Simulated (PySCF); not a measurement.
# EPR calculation of C8H8O (charge +1)

- system: C8H8O, charge +1, multiplicity 2
- method: UKS B3LYP, pcH-1 on C H O, non-relativistic, mean-field spin-orbit, GIAO (PySCF 2.14.0)

It belongs to a series of runs on one base structure; here: electron removed.

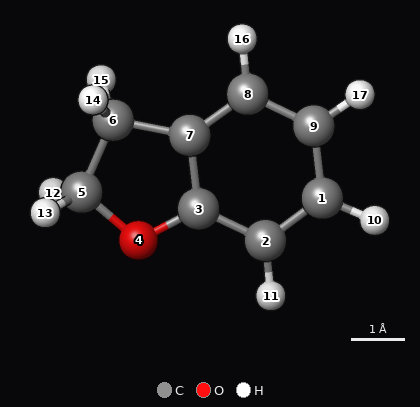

**Figure 1.** The structure as given in the input (ball-and-stick view, seen at a tilt; atoms are numbered from 1 in the order of the input).

The input
```
{"job": {"kind": "epr", "basis": "pcH-1"}, "charge": 1, "multiplicity": 2}
C      2.361644    -0.405454    -0.004467
C      1.358759    -1.340560     0.086243
C      0.036808    -0.866889     0.066820
O     -1.045489    -1.598522     0.144203
C     -2.203722    -0.785695     0.100504
C     -1.733542     0.667771    -0.028097
C     -0.256206     0.533596    -0.042360
C      0.768198     1.447586    -0.132642
C      2.076008     0.971261    -0.113950
H      3.392247    -0.725141     0.007966
H      1.555891    -2.397278     0.168233
H     -2.817492    -1.126229    -0.742677
H     -2.781439    -0.980401     1.012803
H     -2.075151     1.292652     0.802972
H     -2.105897     1.149620    -0.937671
H      0.567587     2.504264    -0.214225
H      2.894797     1.671451    -0.183563
```

The first line tells a small driver script what to run in PySCF; the rest is the geometry in Å.

Launch command:
```bash
OMP_NUM_THREADS=1 python <driver script> task.json out
```

Output
```
UKS, coarse grid
  cycle   1  E = -384.56377999  |g| = 3.73e-01
  cycle   2  E = -384.48349795  |g| = 5.99e-01
  cycle   3  E = -384.61465666  |g| = 9.37e-02
  cycle   4  E = -384.61766134  |g| = 4.63e-02
  cycle   5  E = -384.61859781  |g| = 1.23e-02
  cycle   6  E = -384.61866530  |g| = 8.38e-03
  cycle   7  E = -384.61870661  |g| = 2.48e-03
  cycle   8  E = -384.61871469  |g| = 1.57e-03
  cycle   9  E = -384.61871782  |g| = 5.95e-04
UKS, final grid
  cycle   1  E = -384.61873471  |g| = 7.74e-04
  cycle   2  E = -384.61873421  |g| = 1.36e-03
  cycle   3  E = -384.61873520  |g| = 1.33e-04
  cycle   4  E = -384.61873524  |g| = 1.32e-04
  cycle   5  E = -384.61873528  |g| = 5.18e-05
  cycle   6  E = -384.61873528  |g| = 1.60e-05
E = -384.61873528 Eh   <S^2> = 0.7634 (exact 0.7500)
g shifts (ppm)      1          2          3
  rmc          -197       -197       -197
  gc             -6         36         34
  oz_so         -14       1713       2676
  total        -217       1552       2513
hyperfine (MHz)  atom isotope    a_iso     a_fc   dipolar eigenvalues
    0   13C      -9.83      -9.83     -2.00     -1.40      3.40
    1   13C       0.12       0.12     -7.19     -5.86     13.05
    2   13C      -4.14      -4.14    -16.98    -14.96     31.94
    3   17O     -28.95     -28.95    -91.48     45.12     46.35
    4   13C      -9.96      -9.96     -2.11     -0.03      2.14
    5   13C     -11.79     -11.79     -2.21     -0.67      2.87
    6   13C      16.60      16.60    -21.43    -19.93     41.36
    7   13C     -22.07     -22.07    -15.35      7.15      8.20
    8   13C      27.01      27.01    -28.30    -26.83     55.13
    9    1H      -1.93      -1.93     -2.69     -2.49      5.18
   10    1H      -6.81      -6.81     -3.99     -2.72      6.71
   11    1H      52.25      52.25     -3.49     -2.16      5.65
   12    1H      52.97      52.97     -3.48     -2.17      5.65
   13    1H      67.23      67.23     -2.99     -2.07      5.05
   14    1H      67.56      67.56     -2.98     -2.07      5.05
   15    1H       5.37       5.37     -2.84     -0.04      2.88
   16    1H     -23.12     -23.12    -13.58     -1.70     15.29
```

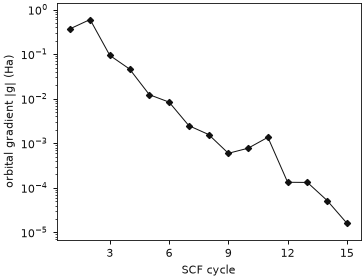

**Figure 2.** Convergence of the self-consistent field: orbital gradient |g| against the SCF cycle. All cycles printed in the log are drawn one after another.

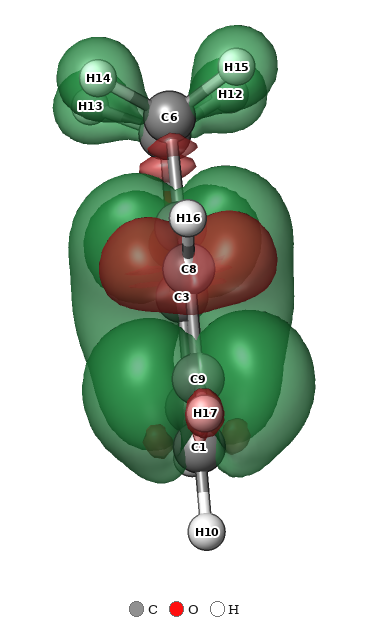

**Figure 3.** Isosurfaces of the spin density (α minus β) at +0.01 (green) and −0.01 e/Å³ (red), seen at an oblique angle. The unpaired spin (1 electron) lies mostly on C9 (about 0.2), O4 (about 0.2), C7 (about 0.2), C3 (about 0.2) and C2 (about 0.1), in electrons by Hirshfeld's partition.

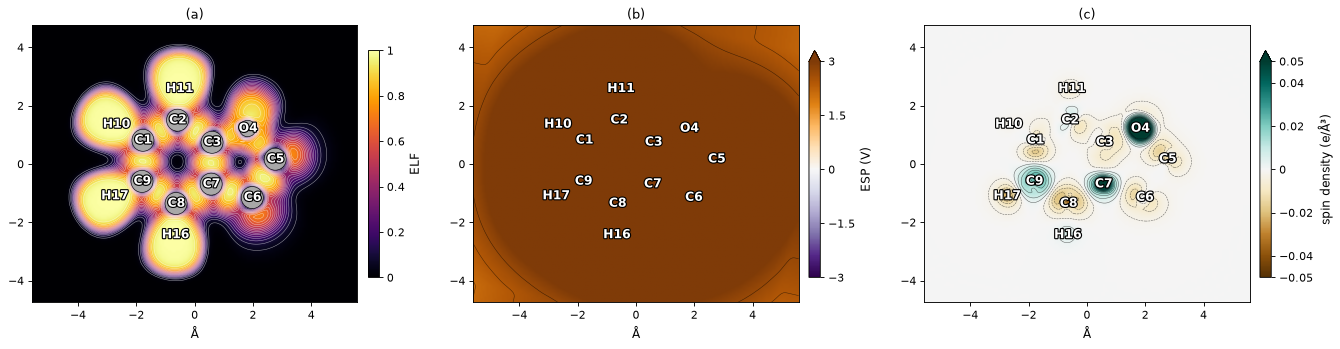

**Figure 4.** (a) ELF; (b) electrostatic potential; (c) spin density on the plane of atoms C2, C3 and C7. Grey discs, where drawn, cover atomic cores. The section cuts through C, O and H sites. C–C (1.37 Å): the ELF peaks at about 0.95 between the atoms, which marks a shared electron pair. C–H (1.08 Å): the ELF climbs to about 1 towards the hydrogen, as it does in any bond to H; a covalent bond by its length. C–O (1.42 Å): the ELF peaks at about 0.90 between the atoms (a shared but strongly polarised pair). C–C (1.43 Å): the ELF peaks at about 0.95 between the atoms (localised, shared-pair bonding). The unpaired spin (1 electron) lies mostly on C9 (about 0.2), O4 (about 0.2), C7 (about 0.2), C3 (about 0.2) and C2 (about 0.1), in electrons by Hirshfeld's partition. The potential has no marked negative region in this plane.

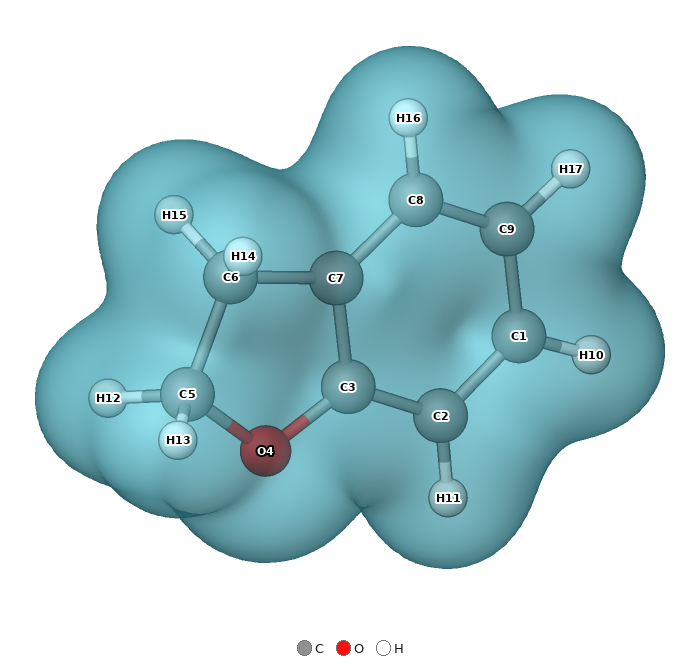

**Figure 5.** Isosurface of the total electron density at 0.05 e/Å³ (cyan), seen at a tilt. At this value the surface is in one piece. On the grid the lowest density along these lines, outside the cores, is 2.2 e/Å³ (C–O, 1.31 Å), 2.2 e/Å³ (C–C, 1.37 Å), 2 e/Å³ (C–H, 1.08 Å) and 1.7 e/Å³ (C–O, 1.42 Å).

Summary

- outcome: converged
- total energy: −384.618735 hartree
- ⟨S²⟩: 0.763
- isotropic g: 2.0036
- hardware: 1 CPU thread, shared host
- wall time: 95 s
- peak memory: 1.1 GiB

Hardware: one thread of Arm Neoverse V1. The machine was shared with other jobs.
